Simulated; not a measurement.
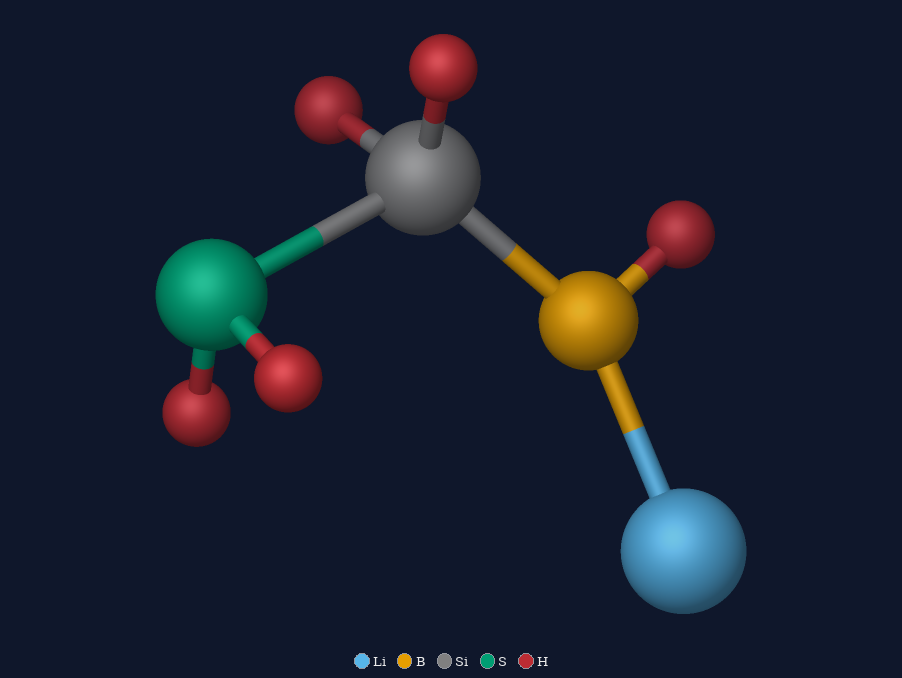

Source: calculation with the program.

The picture shows a molecular structure as a ball-and-stick model.

The species has charge +1 and is a spin singlet.

Describe the molecule.

It has 9 atoms: 1 boron, 5 hydrogen, 1 lithium, 1 sulfur and 1 silicon (BH5LiSSi(+)). Its SMILES string is `[Li][BH][SiH2][SH2+]`. Among its groups: Si–H bond, B–H bond. This geometry has Cs symmetry. Coordination, clear cases only: 1 B trigonal planar; 1 S trigonal pyramidal.

Timing: the PBE0-D4/def2-TZVP relaxation behind this (9 atoms in its input) took 60 s of wall time on 2 threads of Arm Neoverse V2. The host was shared, so the time is rough. The program was a development build.
